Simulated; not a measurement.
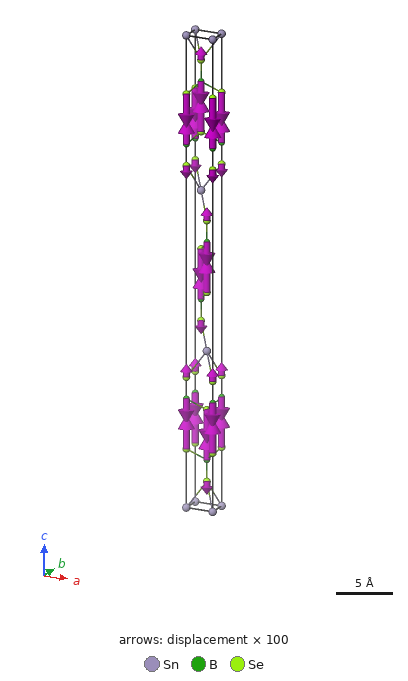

A relaxation of crystalline SnB2Se4 (built on the MgIn2Se4-166 type type). The starting structure is drawn; purple arrows show the displacements (the part carried along by the change of the cell is left out), 100 times their true length.

A ball-and-stick model of the conventional cell (3 times the calculation's cell), seen slightly off an axis. Lengths and directions refer to the drawn axes.

Level of theory: DFT, r2SCAN+rVV10, plane waves, PAW. Settings: plane-wave cutoff 500 eV; k-point mesh 8 × 8 × 8; occupations fermi dirac; smearing width 0.03 eV; no spin polarisation; cell and atoms relaxed; force threshold 0.01 eV/Å; at most 120 steps.

**What happened in the run?**

The largest moves relative to the cell, 0.031 Å, are those of Se atoms. By element the largest moves are Se 0.031 Å, B 0.023 Å. Sn stays in place. Cell: a = b 3.293 → 3.344 Å (+1.5 %), c 42.997 → 42.176 Å (−1.9 %). Volume +1.1 %. Among the contacts that change: Se–Sn 3.102 → 3.073 Å, B–Se 2.114 → 2.137 Å. The space group stays R-3m (No. 166). After 5 accepted moves (7 points after the start) the energy has fallen by 6.0 meV per atom. Largest force component: 0.076 eV/Å at the start, 0.0024 eV/Å at the end. The pressure goes from 1.53 to −0.01 GPa. The line search rejected the trial step at point 1 of the run, counted from 0. At 1 point the geometry stayed and the basis and grid were re-selected for the new cell (energy shift of less than 0.05 meV per atom at most each time).

Time and hardware: the r2SCAN+rVV10 relaxation behind this (7 atoms in its input) took 1.9 min (wall time) on 4 threads of Arm Neoverse V1, with a peak memory of 1.2 GiB. Launch command: `dft run input.yaml --threads 4 --pin off --max-ram 4608MiB --backend cpu --events-out ev --progress --plain --runs-dir out`. The host was shared, so the time is rough. The program was a development build.
